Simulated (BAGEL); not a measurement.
**C2H5Si2 (SMILES [SiH2]C#C[SiH3]): UHF/3-21G (density fitting with qzvpp-jkfit)**

What is the vertical ionisation energy of C2H5Si2 at UHF/3-21G (density fitting with qzvpp-jkfit)? 

The results are computed with BAGEL 1.2.2.

10 further runs of the same task are left out: 10 set aside as unsound or not needed.

### 1 The molecule

C2H5Si2 has 9 atoms, charge 0, and is taken as a doublet. SMILES: `[SiH2]C#C[SiH3]`. The coordinates come from a PBE0-D4/def2-TZVP relaxation.

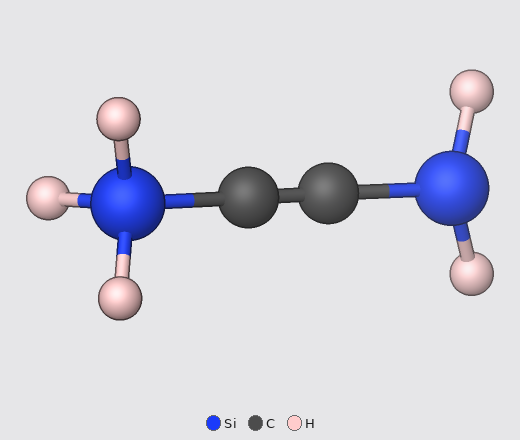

Viewed from a chosen angle; silicon blue, carbon dark grey, hydrogen pink.

### 2 A single-point energy at UHF/3-21G (density fitting with qzvpp-jkfit)

File input.json:

```json
{ "bagel": [

{
  "title": "molecule",
  "basis": "3-21g",
  "df_basis": "qzvpp-jkfit",
  "angstrom": true,
  "geometry": [
    { "atom": "Si", "xyz": [      -0.083300,       2.376400,      -1.321900 ] },
    { "atom": "C", "xyz": [      -0.023100,       0.801400,      -0.449000 ] },
    { "atom": "C", "xyz": [       0.126900,      -0.244300,       0.159700 ] },
    { "atom": "Si", "xyz": [       0.325700,      -1.814500,       1.066500 ] },
    { "atom": "H", "xyz": [      -0.415500,       2.194400,      -2.755900 ] },
    { "atom": "H", "xyz": [      -0.980900,       3.343200,      -0.644000 ] },
    { "atom": "H", "xyz": [      -0.967800,      -2.540700,       1.082700 ] },
    { "atom": "H", "xyz": [       1.354200,      -2.640400,       0.388100 ] },
    { "atom": "H", "xyz": [       0.752400,      -1.521900,       2.456600 ] }
  ]
},

{
  "title": "uhf",
  "nopen": 1
},

{
  "title": "print",
  "file": "orbitals.molden",
  "orbitals": true
}

]}
```

Started as:

```
$ BAGEL_NUM_THREADS=1 BAGEL input.json > input.out
```

Standard output:

```text
* using 1 threads per process

  ===============================================================
  ===============================================================

  *** Geometry ***

  { "atom" : "Si", "xyz" : [     -0.157414,      4.490745,     -2.498029 ] },
  { "atom" : "C", "xyz" : [     -0.043653,      1.514427,     -0.848487 ] },
  { "atom" : "C", "xyz" : [      0.239806,     -0.461660,      0.301789 ] },
  { "atom" : "Si", "xyz" : [      0.615484,     -3.428908,      2.015393 ] },
  { "atom" : "H", "xyz" : [     -0.785181,      4.146815,     -5.207896 ] },
  { "atom" : "H", "xyz" : [     -1.853632,      6.317732,     -1.216984 ] },
  { "atom" : "H", "xyz" : [     -1.828877,     -4.801227,      2.046006 ] },
  { "atom" : "H", "xyz" : [      2.559067,     -4.989633,      0.733403 ] },
  { "atom" : "H", "xyz" : [      1.421830,     -2.875974,      4.642301 ] },

  Number of auxiliary basis functions:      496

  Since a DF basis is specified, we compute 2- and 3-index integrals:
    o Being stored without compression. Storage requirement is 0.012 GB

  Number of basis functions:       54
  Number of electrons      :       45

    * METHOD: MOLECULE                             0.19

  *** Open-shell HF ***

  === Nuclear Repulsion ===
   158.4803231195

      * DIIS with orbital gradients will be used.

  === UHF iteration (3-21g) ===
      0       -652.82961059          0.02769018           0.08
      1       -652.91035173          0.01093728           0.08
      2       -652.92256436          0.00428488           0.08
      3       -652.92476855          0.00122337           0.08
      4       -652.92536742          0.00071660           0.08
      5       -652.92559236          0.00015244           0.08
      6       -652.92583126          0.00009934           0.08
      7       -652.92595401          0.00009226           0.08
      8       -652.92648701          0.00006154           0.08
      9       -652.92689705          0.00003104           0.08
     10       -652.92704721          0.00002009           0.08
     11       -652.92717170          0.00001202           0.07
     12       -652.92722549          0.00000719           0.08
     13       -652.92724771          0.00000463           0.07
     14       -652.92725527          0.00000288           0.07
     15       -652.92725820          0.00000167           0.08
     16       -652.92725879          0.00000113           0.07
     17       -652.92725888          0.00000081           0.07
     18       -652.92725888          0.00000067           0.08
     19       -652.92725888          0.00000054           0.08
     20       -652.92725887          0.00000038           0.07
     21       -652.92725886          0.00000029           0.08
     22       -652.92725887          0.00000026           0.08
     23       -652.92725887          0.00000023           0.08
     24       -652.92725888          0.00000020           0.08
     25       -652.92725890          0.00000012           0.08
     26       -652.92725890          0.00000008           0.08
     27       -652.92725890          0.00000005           0.07
     28       -652.92725890          0.00000003           0.08
     29       -652.92725890          0.00000002           0.08
     30       -652.92725890          0.00000001           0.07
     31       -652.92725890          0.00000001           0.08
     32       -652.92725890          0.00000001           0.07
    * SCF iteration converged.

    * S^2 (UHF) is 0.9210

    * Permanent dipole moment:
           (   -0.132382,    -0.008883,    -0.030467) a.u.

    * METHOD: UHF                                  2.61

    * METHOD: PRINT                                0.01

  ===============================================================
```

It took 2.9 s on 1 thread of Arm Neoverse V1, shared host.

### 3 The singlet cation at the same level

File job.json:

```json
{ "bagel": [

{
  "title": "molecule",
  "basis": "3-21g",
  "df_basis": "qzvpp-jkfit",
  "angstrom": true,
  "geometry": [
    { "atom": "Si", "xyz": [   -0.083300,    2.376400,   -1.321900 ] },
    { "atom": "C", "xyz": [   -0.023100,    0.801400,   -0.449000 ] },
    { "atom": "C", "xyz": [    0.126900,   -0.244300,    0.159700 ] },
    { "atom": "Si", "xyz": [    0.325700,   -1.814500,    1.066500 ] },
    { "atom": "H", "xyz": [   -0.415500,    2.194400,   -2.755900 ] },
    { "atom": "H", "xyz": [   -0.980900,    3.343200,   -0.644000 ] },
    { "atom": "H", "xyz": [   -0.967800,   -2.540700,    1.082700 ] },
    { "atom": "H", "xyz": [    1.354200,   -2.640400,    0.388100 ] },
    { "atom": "H", "xyz": [    0.752400,   -1.521900,    2.456600 ] }
  ]
},
{
  "title": "hf",
  "charge": 1
},
{
  "title": "print",
  "file": "orbitals.molden",
  "orbitals": true
}

]}
```

Started as:

```
$ BAGEL_NUM_THREADS=1 BAGEL job.json > job.out
```

Standard output:

```text
* using 1 threads per process

  ===============================================================
  ===============================================================

  *** Geometry ***

  { "atom" : "Si", "xyz" : [     -0.157414,      4.490745,     -2.498029 ] },
  { "atom" : "C", "xyz" : [     -0.043653,      1.514427,     -0.848487 ] },
  { "atom" : "C", "xyz" : [      0.239806,     -0.461660,      0.301789 ] },
  { "atom" : "Si", "xyz" : [      0.615484,     -3.428908,      2.015393 ] },
  { "atom" : "H", "xyz" : [     -0.785181,      4.146815,     -5.207896 ] },
  { "atom" : "H", "xyz" : [     -1.853632,      6.317732,     -1.216984 ] },
  { "atom" : "H", "xyz" : [     -1.828877,     -4.801227,      2.046006 ] },
  { "atom" : "H", "xyz" : [      2.559067,     -4.989633,      0.733403 ] },
  { "atom" : "H", "xyz" : [      1.421830,     -2.875974,      4.642301 ] },

  Number of auxiliary basis functions:      496

  Since a DF basis is specified, we compute 2- and 3-index integrals:
    o Being stored without compression. Storage requirement is 0.012 GB

  Number of basis functions:       54
  Number of electrons      :       45

    * METHOD: MOLECULE                             0.19

  *** RHF ***

  === Nuclear Repulsion ===
   158.4803231195

      * DIIS with orbital gradients will be used.

  === RHF iteration (3-21g) ===
      0       -652.53924000          0.01397737           0.04
      1       -652.62235258          0.00597546           0.04
      2       -652.63268735          0.00232823           0.04
      3       -652.63423623          0.00086801           0.04
      4       -652.63444726          0.00022429           0.04
      5       -652.63448263          0.00011194           0.04
      6       -652.63449877          0.00004720           0.03
      7       -652.63450216          0.00001241           0.04
      8       -652.63450236          0.00000299           0.04
      9       -652.63450237          0.00000098           0.04
     10       -652.63450237          0.00000040           0.04
     11       -652.63450237          0.00000015           0.04
     12       -652.63450237          0.00000008           0.04
     13       -652.63450237          0.00000002           0.04
     14       -652.63450237          0.00000001           0.04
    * SCF iteration converged.

    * Permanent dipole moment:
           (   -0.244418,    -2.630914,     1.366755) a.u.

    * METHOD: HF                                   0.65

    * METHOD: PRINT                                0.01

  ===============================================================
```

It took 0.96 s on 1 thread of Arm Neoverse V1, shared host.

### 4 What came out

Level: UHF/3-21G (density fitting with qzvpp-jkfit).

```
                                          quantity          value
                     doublet C2H5Si2: total energy  -652.92726 Eh
                    doublet C2H5Si2: dipole moment         0.35 D
                             doublet C2H5Si2: ⟨S²⟩          0.921
                      singlet cation: total energy  -652.63450 Eh
                       singlet cation: HOMO energy      -15.95 eV
                       singlet cation: LUMO energy       -7.01 eV
                     singlet cation: HOMO–LUMO gap        8.94 eV
vertical ionisation energy (to the singlet cation)       7.966 eV
```

In words: Removing an electron at fixed nuclei costs 7.97 eV (184 kcal/mol). Only the singlet of the ionised species was computed; a triplet could lie lower. ⟨S²⟩ (doublet C2H5Si2) is 0.92 where a pure doublet has 0.75: the reference is spin-contaminated.
